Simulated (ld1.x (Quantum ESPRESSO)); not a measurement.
# How the rcutus of the s waves shapes a PAW potential for Nd

One potential is built and tested. Then the rcutus of the s waves is changed, to learn what it costs or gains.

Method: ld1.x (Quantum ESPRESSO) 7.5, PBE, fully relativistic.

**1. The atom and the settings**

The settings as typed:

| Quantity | Value |
| --- | --- |
| element | neodymium (Nd, Z = 60) |
| type | PAW |
| frozen core | [Kr] 4d10 |
| valence charge | 14 |
| reference configuration | 4f4 5s2 5p6 5d0 6s1 6p0 (charge +1) |
| partial waves | 5s (bound): rcut 1.90, rcutus 2.60 bohr; 6s (bound): rcut 1.90, rcutus 2.60 bohr; 5p (bound): rcut 2.55, rcutus 2.70 bohr; 6p (bound, empty): rcut 2.55, rcutus 2.70 bohr; 5d (bound, empty): rcut 1.70, rcutus 2.25 bohr; 5d channel at 0.45 Ry: rcut 1.70, rcutus 2.25 bohr; 4f (bound): rcut 1.65, rcutus 1.85 bohr; 4f channel at 1.3 Ry: rcut 1.65, rcutus 1.85 bohr |
| local potential | all-electron potential smoothed inside 1.75 bohr (lloc = -1) |
| core correction | Bessel-smoothed model core, default radius (core density twice the valence density) |
| augmentation charge | PSQ, inside the norm-conserving radii |

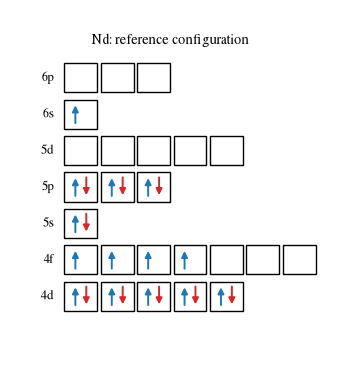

The outer shells as boxes. The arrows follow Hund's rule for the drawing; the calculation itself is spin-unpolarised.

The nodes and maxima of the atom's own shells, from an earlier all-electron run, set the scale for the radii.

All-electron outer shells of the reference configuration (PBE, scalar-relativistic, ld1.x):

| shell | level (eV) | outermost node (bohr) | outermost maximum (bohr) |
| --- | --- | --- | --- |
| 4p | -231.85 | 0.32 | 0.59 |
| 4d | -122.56 | 0.29 | 0.62 |
| 5s | -46.43 | 0.72 | 1.32 |
| 5p | -28.04 | 0.77 | 1.50 |
| 6s | -8.20 | 1.76 | 3.55 |
| 4f | -7.65 | – | 0.67 |
| 5d | -7.31 | 0.88 | 2.16 |
| 6p | -5.24 | 2.10 | 4.51 |

**2. Generation of the first potential**

Contents of Nd.in:

```
 &input
   title='Nd', zed=60., rel=2, dft='PBE', iswitch=3,
   config='[Xe] 4f4 5d0 6s1 6p0', rel_dist='average',
   nld=7, rlderiv=2.95, eminld=-5.0, emaxld=5.0, deld=0.02
 /
 &inputp
   pseudotype=3, lpaw=.true., tm=.true., lloc=-1, rcloc=1.75,
   nlcc=.true., new_core_ps=.true.,
   which_augfun='PSQ', rmatch_augfun_nc=.true.,
   file_pseudopw='Nd.UPF', file_wfcaegen='ae.wfc', file_wfcncgen='nc.wfc', file_beta='beta', file_chi='chi', file_wfcusgen='us.wfc'
 /
8
5S  1  0   2.00   0.00  1.90  2.60  0.0
6S  2  0   1.00   0.00  1.90  2.60  0.0
5P  2  1   6.00   0.00  2.55  2.70  0.0
6P  3  1   0.00   0.00  2.55  2.70  0.0
5D  3  2   0.00   0.00  1.70  2.25  0.0
5D  3  2   0.00   0.45  1.70  2.25  0.0
4F  4  3   4.00   0.00  1.65  1.85  0.0
4F  4  3   0.00   1.30  1.65  1.85  0.0
 &test
   configts(1)='4f4 5s2 5p6 5d0 6s1 6p0'
 /
```

Command:

```
$ ld1.x < Nd.in > Nd.out
```

What the program wrote to Nd.out (without the banner and most projector matrices):

```text
     Program LD1 v.7.5
     --------------------------- All-electron run ----------------------------

     Nd
     dirac relativistic calculation

     atomic number is 60.00
     dft =PBE   lsd =0 sic =0 latt =0  beta=0.20 tr2=1.0E-14
     Exchange-correlation= PBE
                           (   1   4   3   4   0   0   0)
     mesh =1257 r(mesh) = 100.04854 a.u. xmin = -7.00 dx = 0.01250
     1 Ry =  13.60569312 eV, c = 137.03599908

     n l j   nl                  e(Ry)          e(Ha)          e(eV)
     Spin orbit split results
     1 0 0.5 1S 1( 2.00)     -3187.5818     -1593.7909    -43369.2595
     2 0 0.5 2S 1( 2.00)      -515.6982      -257.8491     -7016.4315
     2 1 0.5 2P 1( 2.00)      -487.8730      -243.9365     -6637.8503
     2 1 1.5 2P 1( 4.00)      -449.6476      -224.8238     -6117.7671
     3 0 0.5 3S 1( 2.00)      -112.2192       -56.1096     -1526.8206
     3 1 0.5 3P 1( 2.00)      -100.3445       -50.1723     -1365.2568
     3 1 1.5 3P 1( 4.00)       -92.7134       -46.3567     -1261.4301
     4 0 0.5 4S 1( 2.00)       -22.6626       -11.3313      -308.3401
     4 1 0.5 4P 1( 2.00)       -18.1823        -9.0911      -247.3823
     4 1 1.5 4P 1( 4.00)       -16.5282        -8.2641      -224.8771
     3 2 1.5 3D 1( 4.00)       -72.0499       -36.0249      -980.2884
     3 2 2.5 3D 1( 6.00)       -70.4004       -35.2002      -957.8467
     5 0 0.5 5S 1( 2.00)        -3.4080        -1.7040       -46.3682
     5 1 0.5 5P 1( 2.00)        -2.2159        -1.1079       -30.1484
     5 1 1.5 5P 1( 4.00)        -1.9933        -0.9967       -27.1209
     4 2 1.5 4D 1( 4.00)        -9.1695        -4.5848      -124.7578
     4 2 2.5 4D 1( 6.00)        -8.8773        -4.4387      -120.7824
     4 3 2.5 4F 1( 1.71)        -0.5785        -0.2892        -7.8706
     4 3 3.5 4F 1( 2.29)        -0.5487        -0.2744        -7.4654
     5 2 1.5 5D 1( 0.00)        -0.5466        -0.2733        -7.4371
     5 2 2.5 5D 1( 0.00)        -0.5312        -0.2656        -7.2272
     6 0 0.5 6S 1( 1.00)        -0.6024        -0.3012        -8.1958
     6 1 0.5 6P 1( 0.00)        -0.3998        -0.1999        -5.4399
     6 1 1.5 6P 1( 0.00)        -0.3787        -0.1893        -5.1522
     Averaged results
     1 0     1S 1( 2.00)     -3187.5818     -1593.7909    -43369.2595
     2 0     2S 1( 2.00)      -515.6982      -257.8491     -7016.4315
     2 1     2P 1( 6.00)      -462.3894      -231.1947     -6291.1282
     3 0     3S 1( 2.00)      -112.2192       -56.1096     -1526.8206
     3 1     3P 1( 6.00)       -95.2571       -47.6286     -1296.0390
     4 0     4S 1( 2.00)       -22.6626       -11.3313      -308.3401
     4 1     4P 1( 6.00)       -17.0795        -8.5398      -232.3789
     3 2     3D 1(10.00)       -71.0602       -35.5301      -966.8234
     5 0     5S 1( 2.00)        -3.4080        -1.7040       -46.3682
     5 1     5P 1( 6.00)        -2.0675        -1.0338       -28.1301
     4 2     4D 1(10.00)        -8.9942        -4.4971      -122.3726
     4 3     4F 1( 4.00)        -0.5615        -0.2807        -7.6391
     5 2     5D 1( 0.00)        -0.5374        -0.2687        -7.3112
     6 0     6S 1( 1.00)        -0.6024        -0.3012        -8.1958
     6 1     6P 1( 0.00)        -0.3857        -0.1929        -5.2481

     final scf error:  5.2E-16 reached in  31 iterations

     Etot =  -19259.332747 Ry,   -9629.666373 Ha, -262036.571105 eV

     Ekin =   20771.963971 Ry,   10385.981986 Ha,  282616.967356 eV
     Encl =  -47034.017404 Ry,  -23517.008702 Ha, -639930.407142 eV
     Eh   =    7448.674906 Ry,    3724.337453 Ha,  101344.384939 eV
     Exc  =    -445.954220 Ry,    -222.977110 Ha,   -6067.516258 eV

     normalization and overlap integrals

     s(1S/1S) =  1.000000  <r> =   0.0236  <r2> =    0.0008  r(max) =   0.0151
     s(2S/2S) =  1.000000  <r> =   0.1005  <r2> =    0.0120  r(max) =   0.0857
     s(2P/2P) =  1.000000  <r> =   0.0842  <r2> =    0.0088  r(max) =   0.0651
     s(2P/2P) =  1.000000  <r> =   0.0906  <r2> =    0.0100  r(max) =   0.0702
     s(3S/3S) =  1.000000  <r> =   0.2659  <r2> =    0.0809  r(max) =   0.2449
     s(3P/3P) =  1.000000  <r> =   0.2556  <r2> =    0.0760  r(max) =   0.2301
     s(3P/3P) =  1.000000  <r> =   0.2681  <r2> =    0.0833  r(max) =   0.2419
     s(4S/4S) =  1.000000  <r> =   0.6073  <r2> =    0.4163  r(max) =   0.5659
     s(4P/4P) =  1.000000  <r> =   0.6238  <r2> =    0.4428  r(max) =   0.5730
     s(4P/4P) =  1.000000  <r> =   0.6520  <r2> =    0.4835  r(max) =   0.5949
     s(3D/3D) =  1.000000  <r> =   0.2394  <r2> =    0.0676  r(max) =   0.1956
     s(3D/3D) =  1.000000  <r> =   0.2433  <r2> =    0.0697  r(max) =   0.1980
     s(5S/5S) =  1.000000  <r> =   1.4735  <r2> =    2.4422  r(max) =   1.3240
     s(5P/5P) =  1.000000  <r> =   1.6632  <r2> =    3.1400  r(max) =   1.4451
     s(5P/5P) =  1.000000  <r> =   1.7533  <r2> =    3.4913  r(max) =   1.5192
     s(4D/4D) =  1.000000  <r> =   0.7014  <r2> =    0.5712  r(max) =   0.6176
     s(4D/4D) =  1.000000  <r> =   0.7115  <r2> =    0.5877  r(max) =   0.6254
     s(4F/4F) =  1.000000  <r> =   1.0963  <r2> =    1.6687  r(max) =   0.6575
     s(4F/4F) =  1.000000  <r> =   1.1160  <r2> =    1.7404  r(max) =   0.6657
     s(5D/5D) =  1.000000  <r> =   2.8373  <r2> =    9.5913  r(max) =   2.1290
     s(5D/5D) =  1.000000  <r> =   2.8992  <r2> =   10.0137  r(max) =   2.1829
     s(6S/6S) =  1.000000  <r> =   4.0217  <r2> =   18.1586  r(max) =   3.5543
     s(6P/6P) =  1.000000  <r> =   4.9517  <r2> =   27.5520  r(max) =   4.3412
     s(6P/6P) =  1.000000  <r> =   5.1625  <r2> =   29.9081  r(max) =   4.5638

     ------------------------ End of All-electron run ------------------------

     --------------------- Generating PAW atomic setup --------------------

      Generating local potential from pseudized AE potential:
      Matching radius rcloc =   1.7500

      Local pseudo, rcloc= 1.743 Estimated cut-off energy=     8.03 Ry

      Computing core charge for nlcc:

       r > 0.99 : true rho core
      Core charge pseudized with two Bessel functions
      Integrated core pseudo-charge :  23.49

     Fully relativistic calculation: |psi|^2

     Wfc 5S LC norm =  0.99978016 SC norm =  0.00021975 missing  0.00000009
     Speed at rcutus      0.362 a.u.,  v/c =  0.002645,  (v/c)^2 = -0.00000699

     Wfc 6S LC norm =  0.99996919 SC norm =  0.00002874 missing  0.00000207
     Speed at rcutus      0.455 a.u.,  v/c =  0.003323,  (v/c)^2 =  0.00001104

     Wfc 5P LC norm =  0.99982766 SC norm =  0.00017222 missing  0.00000012
     Speed at rcutus      0.284 a.u.,  v/c =  0.002074,  (v/c)^2 = -0.00000430

     Wfc 5P LC norm =  0.99984418 SC norm =  0.00015525 missing  0.00000057
     Speed at rcutus      0.264 a.u.,  v/c =  0.001930,  (v/c)^2 = -0.00000372

     Wfc 6P LC norm =  0.99997976 SC norm =  0.00001951 missing  0.00000073
     Speed at rcutus      0.299 a.u.,  v/c =  0.002185,  (v/c)^2 =  0.00000477

     Wfc 6P LC norm =  0.99998111 SC norm =  0.00001605 missing  0.00000284
     Speed at rcutus      0.247 a.u.,  v/c =  0.001801,  (v/c)^2 =  0.00000325

     Wfc 5D LC norm =  0.99993971 SC norm =  0.00006022 missing  0.00000007
     Speed at rcutus      0.823 a.u.,  v/c =  0.006005,  (v/c)^2 =  0.00003605

     Wfc 5D LC norm =  0.99994232 SC norm =  0.00005308 missing  0.00000460
     Speed at rcutus      0.818 a.u.,  v/c =  0.005967,  (v/c)^2 =  0.00003560

     Wfc 4F LC norm =  0.99962809 SC norm =  0.00037191 missing  0.00000000
     Speed at rcutus      0.728 a.u.,  v/c =  0.005310,  (v/c)^2 =  0.00002820

     Wfc 4F LC norm =  0.99963578 SC norm =  0.00036373 missing  0.00000049
     Speed at rcutus      0.742 a.u.,  v/c =  0.005413,  (v/c)^2 =  0.00002930
      Wfc-us  5S rcutus= 2.600  Estimated cut-off energy=     8.37 Ry
      Wfc-us  6S rcutus= 2.600  Estimated cut-off energy=    17.08 Ry
      Wfc-us  5P rcutus= 2.734  Estimated cut-off energy=    11.53 Ry
      Wfc-us  5P rcutus= 2.734  Estimated cut-off energy=    11.41 Ry
      Wfc-us  6P rcutus= 2.734  Estimated cut-off energy=    21.54 Ry
      Wfc-us  6P rcutus= 2.734  Estimated cut-off energy=    21.12 Ry
      Wfc-us  5D rcutus= 2.238  Estimated cut-off energy=    22.23 Ry
      Wfc-us  5D rcutus= 2.238  Estimated cut-off energy=    22.18 Ry
      Wfc-us  5D rcutus= 2.238  Estimated cut-off energy=    24.67 Ry
      Wfc-us  5D rcutus= 2.238  Estimated cut-off energy=    24.48 Ry
      Wfc-us  4F rcutus= 1.832  Estimated cut-off energy=    47.37 Ry
      Wfc-us  4F rcutus= 1.832  Estimated cut-off energy=    47.33 Ry
      Wfc-us  4F rcutus= 1.832  Estimated cut-off energy=    40.86 Ry
      Wfc-us  4F rcutus= 1.832  Estimated cut-off energy=    40.74 Ry

     Required augmentation: PSQ   radius:    2.700000

     Q pseudized with Bessel functions
     Expected ecutrho=     221.9861 due to l1=  3   l2=  3

     Estimated PAW energy = -538.508718 Ryd

     The PAW screened D coefficients
     6.27686     5.26783     0.00000     0.00000     0.00000     0.00000
     0.00000     0.00000     0.00000     0.00000     0.00000     0.00000
     0.00000     0.00000
     5.26783     3.69643     0.00000     0.00000     0.00000     0.00000
     0.00000     0.00000     0.00000     0.00000     0.00000     0.00000
     0.00000     0.00000
     0.00000     0.00000     0.55784     0.00000     1.45670     0.00000
     0.00000     0.00000     0.00000     0.00000     0.00000     0.00000
     0.00000     0.00000
     0.00000     0.00000     0.00000     0.98888     0.00000     1.26990
     0.00000     0.00000     0.00000     0.00000     0.00000     0.00000
     0.00000     0.00000
     0.00000     0.00000     1.45670     0.00000     1.11560     0.00000
     0.00000     0.00000     0.00000     0.00000     0.00000     0.00000
     0.00000     0.00000
     0.00000     0.00000     0.00000     1.26990     0.00000     0.82935
     0.00000     0.00000     0.00000     0.00000     0.00000     0.00000
     0.00000     0.00000
     0.00000     0.00000     0.00000     0.00000     0.00000     0.00000
     0.32857     0.00000     0.31354     0.00000     0.00000     0.00000
     0.00000     0.00000
     0.00000     0.00000     0.00000     0.00000     0.00000     0.00000
     0.00000     0.32244     0.00000     0.31453     0.00000     0.00000
     0.00000     0.00000
     0.00000     0.00000     0.00000     0.00000     0.00000     0.00000
     0.31354     0.00000     0.30602     0.00000     0.00000     0.00000
     0.00000     0.00000
     0.00000     0.00000     0.00000     0.00000     0.00000     0.00000
     0.00000     0.31453     0.00000     0.31311     0.00000     0.00000
     0.00000     0.00000
     0.00000     0.00000     0.00000     0.00000     0.00000     0.00000
     0.00000     0.00000     0.00000     0.00000    -1.34233     0.00000
    -0.13142     0.00000
     0.00000     0.00000     0.00000     0.00000     0.00000     0.00000
     0.00000     0.00000     0.00000     0.00000     0.00000    -1.31665
     0.00000    -0.13999
     0.00000     0.00000     0.00000     0.00000     0.00000     0.00000
     0.00000     0.00000     0.00000     0.00000    -0.13142     0.00000
     0.34236     0.00000
     0.00000     0.00000     0.00000     0.00000     0.00000     0.00000
     0.00000     0.00000     0.00000     0.00000     0.00000    -0.13999
     0.00000     0.33548

     The PAW descreened D coefficients (US)
     1.39303     0.04368     0.00000     0.00000     0.00000     0.00000
     0.00000     0.00000     0.00000     0.00000     0.00000     0.00000
     0.00000     0.00000
     0.04368    -0.79023     0.00000     0.00000     0.00000     0.00000
     0.00000     0.00000     0.00000     0.00000     0.00000     0.00000
     0.00000     0.00000
     0.00000     0.00000     2.54473     0.00000    -1.00913     0.00000
     0.00000     0.00000     0.00000     0.00000     0.00000     0.00000
     0.00000     0.00000
     0.00000     0.00000     0.00000     2.03581     0.00000    -0.67960
     0.00000     0.00000     0.00000     0.00000     0.00000     0.00000
     0.00000     0.00000
     0.00000     0.00000    -1.00913     0.00000    -1.62350     0.00000
     0.00000     0.00000     0.00000     0.00000     0.00000     0.00000
     0.00000     0.00000
     0.00000     0.00000     0.00000    -0.67960     0.00000    -1.11555
     0.00000     0.00000     0.00000     0.00000     0.00000     0.00000
     0.00000     0.00000
     0.00000     0.00000     0.00000     0.00000     0.00000     0.00000
     0.23544     0.00000     0.22266     0.00000     0.00000     0.00000
     0.00000     0.00000
     0.00000     0.00000     0.00000     0.00000     0.00000     0.00000
     0.00000     0.23925     0.00000     0.22914     0.00000     0.00000
     0.00000     0.00000
     0.00000     0.00000     0.00000     0.00000     0.00000     0.00000
     0.22266     0.00000     0.21553     0.00000     0.00000     0.00000
     0.00000     0.00000
     0.00000     0.00000     0.00000     0.00000     0.00000     0.00000
     0.00000     0.22914     0.00000     0.22397     0.00000     0.00000
     0.00000     0.00000
     0.00000     0.00000     0.00000     0.00000     0.00000     0.00000
     0.00000     0.00000     0.00000     0.00000     6.90923     0.00000
     4.93596     0.00000
     0.00000     0.00000     0.00000     0.00000     0.00000     0.00000
     0.00000     0.00000     0.00000     0.00000     0.00000     6.81708
     0.00000     4.91843
     0.00000     0.00000     0.00000     0.00000     0.00000     0.00000
     0.00000     0.00000     0.00000     0.00000     4.93596     0.00000
     3.37111     0.00000
     0.00000     0.00000     0.00000     0.00000     0.00000     0.00000
     0.00000     0.00000     0.00000     0.00000     0.00000     4.91843
     0.00000     3.40279

     ------------------- End of pseudopotential generation -------------------

     [... the all-electron block is printed once more ...]


     Computing logarithmic derivative in   2.96514
     Computing logarithmic derivative in   2.96514
     Computing the partial wave expansion
     R is outside the sphere for l=    0 j= 0.50
     R is outside the sphere for l=    0 j= 0.50
     R is outside the sphere for l=    1 j= 0.50
     R is outside the sphere for l=    1 j= 0.50
     R is outside the sphere for l=    1 j= 1.50
     R is outside the sphere for l=    1 j= 1.50
     R is outside the sphere for l=    2 j= 1.50
     R is outside the sphere for l=    2 j= 1.50
     R is outside the sphere for l=    2 j= 2.50
     R is outside the sphere for l=    2 j= 2.50
     R is outside the sphere for l=    3 j= 2.50
     R is outside the sphere for l=    3 j= 2.50
     R is outside the sphere for l=    3 j= 3.50
     R is outside the sphere for l=    3 j= 3.50

     ---------------------- Testing the pseudopotential ----------------------

     Nd
     dirac relativistic calculation

     atomic number is 60.00   valence charge is 14.00
     dft = SLA  PW   PBX  PBC   lsd =0 sic =0 latt =0  beta=0.20 tr2=1.0E-14
     mesh =1257 r(mesh) = 100.04854 xmin = -7.00 dx = 0.01250

     n l  j  nl             e AE (Ry)       e PS (Ry)    De AE-PS (Ry)
     4 3 2.5 4F   1( 1.71)       -0.57848       -0.57848       -0.00000
     4 3 3.5 4F   1( 2.29)       -0.54870       -0.54870        0.00000
     1 0 0.5 5S   1( 2.00)       -3.40800       -3.40800       -0.00000
     2 1 0.5 5P   1( 2.00)       -2.21587       -2.21587       -0.00000
     2 1 1.5 5P   1( 4.00)       -1.99335       -1.99335        0.00000
     3 2 1.5 5D   1( 0.00)       -0.54662       -0.54661       -0.00000
     3 2 2.5 5D   1( 0.00)       -0.53119       -0.53119        0.00000
     2 0 0.5 6S   1( 1.00)       -0.60238       -0.60238        0.00000
     3 1 0.5 6P   1( 0.00)       -0.39982       -0.39982       -0.00000
     3 1 1.5 6P   1( 0.00)       -0.37868       -0.37868       -0.00000

     eps = 7.9E-15  iter =  5

     Etot =  -19259.332747 Ry,   -9629.666373 Ha, -262036.571105 eV
     Etotps =  -538.508716 Ry,    -269.254358 Ha,   -7326.784330 eV

     Ekin =     223.257242 Ry,     111.628621 Ha,    3037.569529 eV
     Encl =    -411.255628 Ry,    -205.627814 Ha,   -5595.417867 eV
     Ehrt =      95.443897 Ry,      47.721948 Ha,    1298.580373 eV
     Ecxc =    -445.954227 Ry,    -222.977114 Ha,   -6067.516364 eV
     (Ecc =     -73.488043 Ry,     -36.744022 Ha,    -999.855763 eV)

     ---------------------- End of pseudopotential test ----------------------
```

It took 8 s on 1 thread, shared host. (Generation and the later configuration tests together.)

(Part 1 of 4 ends here.)
